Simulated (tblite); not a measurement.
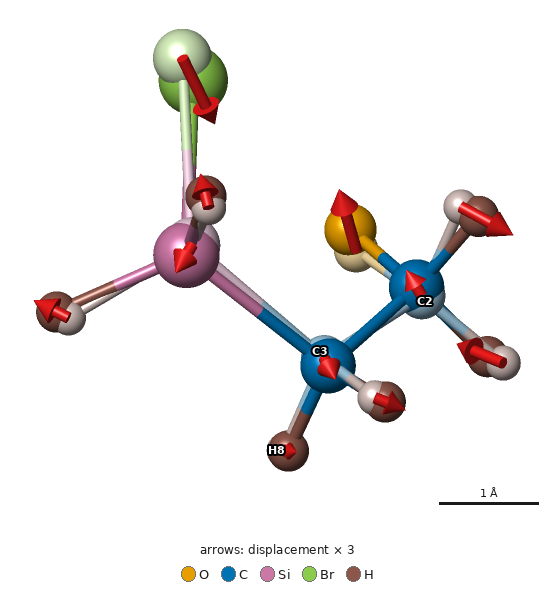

This is a relaxation of C$_{2}$H$_{6}$BrOSi (multiplicity 2). The starting structure is drawn faded, the final one solid; red arrows show the displacements, magnified 3 times. The two geometries are superimposed by the best rigid fit.

The picture is a ball-and-stick view, seen at a tilt.

The calculation used GFN2-xTB geometry optimisation, gas phase in tblite. 

Q: Describe the change and its energy.

A: The atom that moves furthest after the best rigid fit is the Br atom (0.29 Å). Largest moves by element: Br 0.29 Å, O 0.26 Å, H 0.22 Å, Si 0.12 Å, C 0.11 Å. Among the contacts that change: Br–O 2.972 → 2.456 Å, C–O 1.385 → 1.330 Å, C–Si 1.850 → 1.901 Å, C–C 1.493 → 1.544 Å. Among the angles between lasting bonds that change: C–Si–Br 113.7° → 105.7°, C–Si–H 106.6° → 114.2°, H–C–H 111.2° → 104.8°. After 44 geometry steps the energy has fallen by 9.76 kcal/mol.

Cost: the GFN2-xTB geometry optimisation behind this (11 atoms in its input) took 0.19 s (wall time) on one thread of Arm Neoverse V2, with a peak memory of 0.18 GiB. The host was shared with other jobs.
